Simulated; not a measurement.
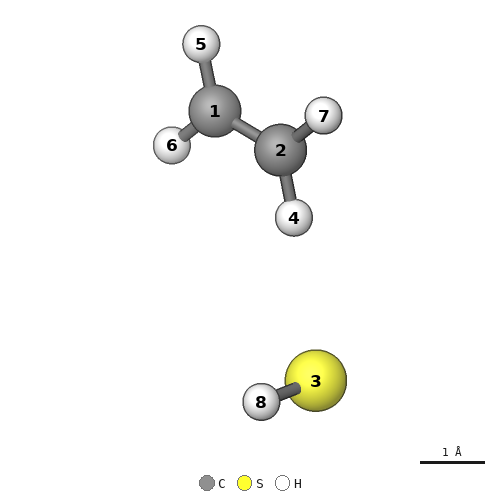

The atoms are numbered. The species has charge −1 and is a spin singlet. The geometry was computed by an optimisation with PBE0-D4/def2-TZVPD. No frequency run is at hand to confirm it as a minimum.

List the bonds and their lengths.

```
 bond  length (Å)
C1–C2       1.326
C1–H5       1.088
C1–H6       1.086
C2–H4       1.096
C2–H7       1.088
S3–H8       1.346
```

The PBE0-D4/def2-TZVPD run behind this (8 atoms in its input) took 77 s of wall time on 2 threads of Arm Neoverse V2. The host was shared, so the time is rough. The program was a development build.
